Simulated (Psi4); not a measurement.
# CH5BO (BH2(OMe)): BHLYP/aug-cc-pVDZ

Aim: the vertical singlet–triplet gap of CH5BO (BH2(OMe)) at BHLYP/aug-cc-pVDZ, from 2 runs. 

Program for the calculation: Psi4 1.11.

1 further run of the same task is left out (set aside as unsound or not needed).

## (1) Starting point

CH5BO has 8 atoms, charge 0, and is taken as a singlet. As SMILES, `[H]B([H])OC`. The shape is that of a GFN2-xTB optimisation.

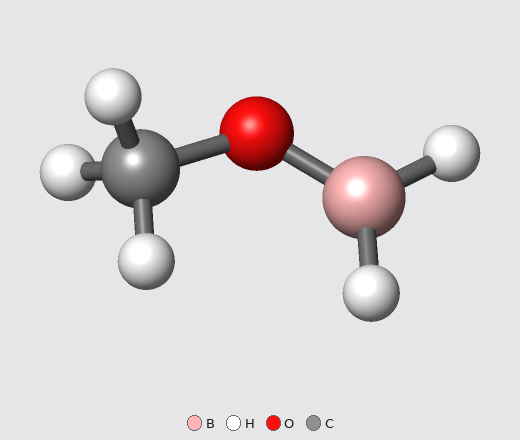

Viewed from a chosen angle; boron pink, hydrogen white, oxygen red, carbon grey.

## (2) The energy at BHLYP/aug-cc-pVDZ

Contents of input.in:

```
memory 1600 MB

molecule system {
  B      0.435610     1.006270     0.790700
  H      1.569280     0.771350     0.549830
  H      0.117450     1.877720     1.507100
  O     -0.559180     0.310420     0.270760
  C     -0.408730    -0.775400    -0.606980
  H     -1.004290    -0.584470    -1.502650
  H     -0.786680    -1.677140    -0.118600
  H      0.636530    -0.928750    -0.890170
  units angstrom
  symmetry c1
  no_reorient
  no_com
}

set puream true
set e_convergence 1e-09
set d_convergence 1e-08
set scf_type pk
set dft_radial_points 99
set dft_spherical_points 590

E, wfn = energy("bhhlyp/aug-cc-pVDZ", return_wfn=True)
print_variables()
```

Launch:

```
$ psi4 -i input.in -o input.out -n 1
```

input.out, cut to the lines that bear on the results:

```text
[...]
  Running in c1 symmetry.
[...]
  Nuclear repulsion =   70.900486154838845
[...]
  Multiplicity = 1
[...]
  Nalpha       = 12
  Nbeta        = 12
[...]
    Number of basis functions: 114
[...]
   @RKS iter   1:  -140.99521620407495   -6.36503e-01   4.82531e-03 ADIIS/DIIS
[...]
   @RKS iter  10:  -141.14042222199825   -1.58877e-11   5.84904e-09 DIIS
[...]
    Orbital Energies [Eh]
    ---------------------
    Doubly Occupied:
       1A    -19.719726     2A    -10.651218     3A     -7.097582
       4A     -1.193959     5A     -0.814798     6A     -0.627372
       7A     -0.553452     8A     -0.543675     9A     -0.502603
      10A     -0.431358    11A     -0.396493    12A     -0.366137
[...]
  @RKS Final Energy:  -141.14042222199825
   => Energetics <=
    Nuclear Repulsion Energy =             70.9004861548388448
    One-Electron Energy =                -330.8359342203169717
    Two-Electron Energy =                 129.1489348417521512
    DFT Exchange-Correlation Energy =     -10.3539089982722903
    Empirical Dispersion Energy =           0.0000000000000000
    VV10 Nonlocal Energy =                  0.0000000000000000
    Total Energy =                       -141.1404222219982501
[...]
 Multipole Moments:
 ------------------------------------------------------------------------------------
     Multipole            Electronic (a.u.)      Nuclear  (a.u.)        Total (a.u.)
 ------------------------------------------------------------------------------------
 L = 1.  Multiply by 2.5417464519 to convert [e a0] to [Debye]
 Dipole X            :          8.0698734           -7.9661027            0.1037707
 Dipole Y            :         -4.8931907            4.3860921           -0.5070985
 Dipole Z            :         -4.2319174            3.8233128           -0.4086046
 Magnitude           :                                                    0.6594505
[...]
```

Wall time 17 s (1 thread of Intel Xeon 6975P-C (Granite Rapids), shared host); peak memory 0.69 GiB.

## (3) The triplet: energy and forces at UBHLYP/aug-cc-pVDZ

Contents of calc.in:

```
memory 1.6 GB

molecule system {
  0 3
  B      0.435610     1.006270     0.790700
  H      1.569280     0.771350     0.549830
  H      0.117450     1.877720     1.507100
  O     -0.559180     0.310420     0.270760
  C     -0.408730    -0.775400    -0.606980
  H     -1.004290    -0.584470    -1.502650
  H     -0.786680    -1.677140    -0.118600
  H      0.636530    -0.928750    -0.890170
  symmetry c1
  no_reorient
  no_com
}

set basis aug-cc-pVDZ
set reference uks
set puream true
set e_convergence 1e-09
set d_convergence 1e-08
set scf_type pk
set dft_radial_points 99
set dft_spherical_points 590
set maxiter 200

e = gradient('bhhlyp')
print_variables()
```

Launch:

```
$ psi4 calc.in calc.out -n 1
```

calc.out, cut to the lines that bear on the results:

```text
[...]
  Running in c1 symmetry.
[...]
  Nuclear repulsion =   70.900486154838845
[...]
  Multiplicity = 3
[...]
  Nalpha       = 13
  Nbeta        = 11
[...]
    Number of basis functions: 114
[...]
   @UKS iter   1:  -140.75988372964125   -4.01170e-01   4.76463e-03 ADIIS/DIIS
[...]
   @UKS iter  16:  -140.91499594920751   -1.34150e-11   8.56157e-09 DIIS
[...]
   @S^2 Observed:                2.009736272E+00
[...]
  @UKS Final Energy:  -140.91499594920751
   => Energetics <=
    Nuclear Repulsion Energy =             70.9004861548388448
    One-Electron Energy =                -330.1987257861859462
    Two-Electron Energy =                 128.6895061035461651
    DFT Exchange-Correlation Energy =     -10.3062624214065792
    Empirical Dispersion Energy =           0.0000000000000000
    VV10 Nonlocal Energy =                  0.0000000000000000
    Total Energy =                       -140.9149959492075084
[...]
 Multipole Moments:
 ------------------------------------------------------------------------------------
     Multipole            Electronic (a.u.)      Nuclear  (a.u.)        Total (a.u.)
 ------------------------------------------------------------------------------------
 L = 1.  Multiply by 2.5417464519 to convert [e a0] to [Debye]
 Dipole X            :          7.8486860           -7.9661027           -0.1174167
 Dipole Y            :         -5.0898795            4.3860921           -0.7037874
 Dipole Z            :         -4.3946485            3.8233128           -0.5713357
 Magnitude           :                                                    0.9140722
[...]
  -Total Gradient:
     Atom            X                  Y                   Z
    ------   -----------------  -----------------  -----------------
       1        0.021131371030    -0.004134503664    -0.005214020660
       2       -0.027002054438    -0.003417044499    -0.001717709621
       3       -0.009722776503    -0.028120154756    -0.021922026251
       4       -0.003590629260     0.024352901697     0.021228812103
       5        0.019684759210     0.015171786122     0.009693009841
       6       -0.002227315696     0.000782462576    -0.000496336651
       7       -0.001886918715    -0.000649542773     0.001046049755
       8        0.003616283492    -0.003981813004    -0.002614238255
[...]
```

Wall time 45 s (1 thread of Intel Xeon 6975P-C (Granite Rapids), shared host); peak memory 0.69 GiB.

## (4) Summary of results

At BHLYP/aug-cc-pVDZ:

| quantity | value |
| --- | --- |
| singlet: total energy | -141.14042 Eh |
| singlet: dipole moment | 1.68 D |
| singlet: HOMO energy | -9.96 eV |
| singlet: LUMO energy | 0.26 eV |
| singlet: HOMO–LUMO gap | 10.23 eV |
| triplet: total energy | -140.91500 Eh |
| triplet: dipole moment | 2.32 D |
| triplet: HOMO energy (highest over α and β) | -3.93 eV |
| triplet: ⟨S²⟩ | 2.010 |
| triplet: largest force on an atom | 1.900 eV/Å |
| vertical energy of the triplet above the singlet | 6.134 eV |

In words: At this shape the triplet lies 6.13 eV (141 kcal/mol) above the singlet.
